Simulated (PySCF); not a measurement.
## Electronic structure of C₅H₈NOSi (doublet) in real space

```xyz
16

N    -1.5024    2.1342    1.9882
C    -0.8764    1.7999    1.0879
C    -0.1555    1.2964   -0.0458
C    -1.1084    0.4520   -0.8116
C    -1.1547   -0.9781   -0.4371
C     0.2784   -1.4672   -0.1494
Si    1.2065    0.0608    0.5111
O     2.5239    0.4918   -0.3407
H     0.2226    2.1451   -0.6218
H    -1.8282    0.8901   -1.4794
H    -1.7524   -1.1049    0.4788
H    -1.6391   -1.5731   -1.2146
H     0.2624   -2.3186    0.5272
H     0.7303   -1.8112   -1.0813
H     1.4731    0.0346    1.9467
H     3.3125   -0.0429   -0.3696
```

Geometry: GFN2-xTB.

The calculation used PySCF, UKS B3LYP, pcH-1 on C H N O Si, non-relativistic, mean-field spin-orbit, GIAO.

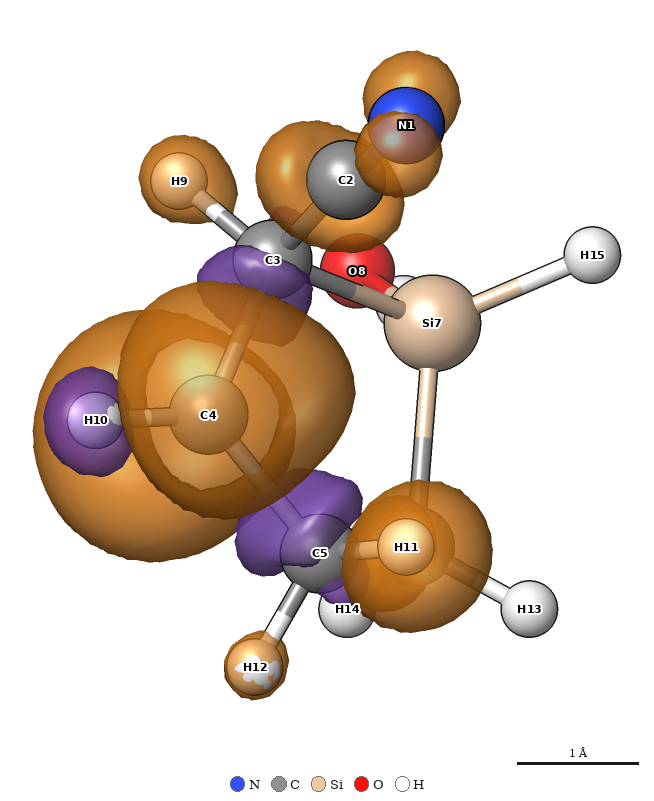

Figure 1. Isosurfaces of the spin density at +0.015 (orange) and −0.015 e/Å³ (purple), seen at an oblique angle.

Q: Describe the spin distribution.

A: The unpaired spin (1 electron) lies mostly on C4 (about 0.7), in electrons by Hirshfeld's partition.

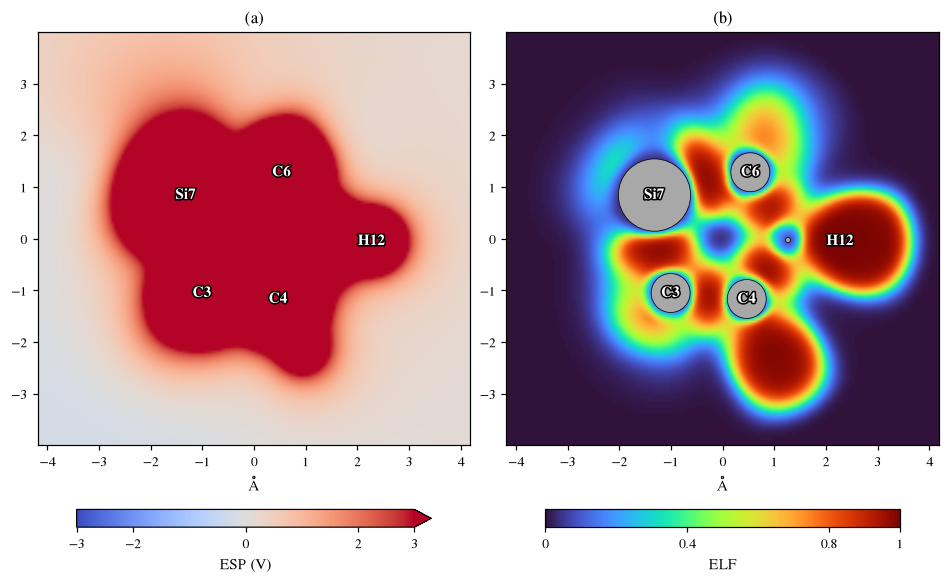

Figure 2. (a) electrostatic potential; (b) ELF on the plane of atoms C3, Si7 and C6. Grey discs cover the atomic cores in the ELF map.

Q: Read the bonding off the picture.

A:
- The plane passes through C, Si and H nuclei.
- C–Si (1.91 Å): the ELF peaks at about 0.95 between the atoms, as expected for localised, covalent bonding.
- C–C (1.49 Å): the ELF peaks at about 0.95 between the atoms, as expected for a covalent bond.
- The potential has no marked negative region in this plane.

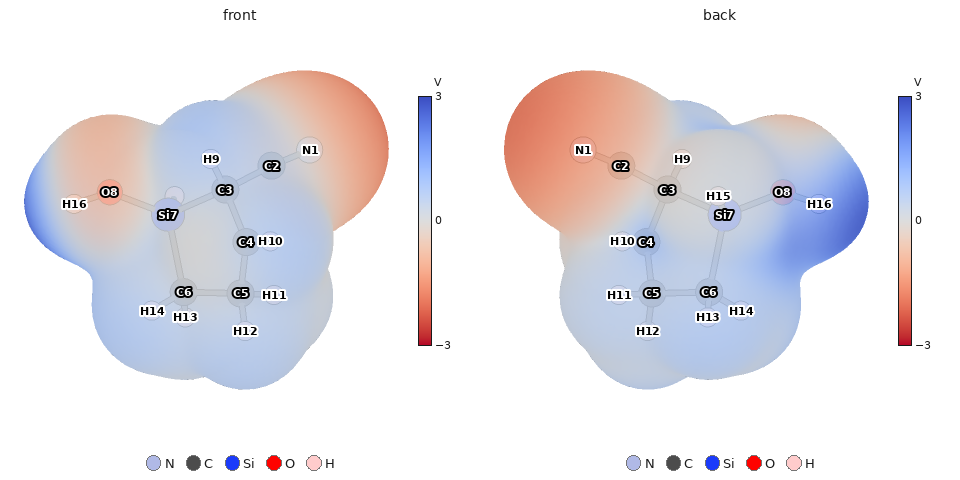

Figure 3. The electrostatic potential painted on the density surface at 0.001 e/bohr³, seen from the front and from behind; the colour scale runs from red (negative) to blue (positive).

Q: Where is the surface potential most negative and most positive?

A: The most negative region (about −1.9 V, or −44 kcal/mol for a unit charge) lies over N1, the most positive (about +2.5 V, or +58 kcal/mol for a unit charge) over H16. N1 is a likely acceptor of a hydrogen bond.

Timing: the PySCF run behind this (16 atoms in its input) needed 1.7 min on one thread of Arm Neoverse V2, with a peak memory of 0.97 GiB. The host was shared with other jobs.
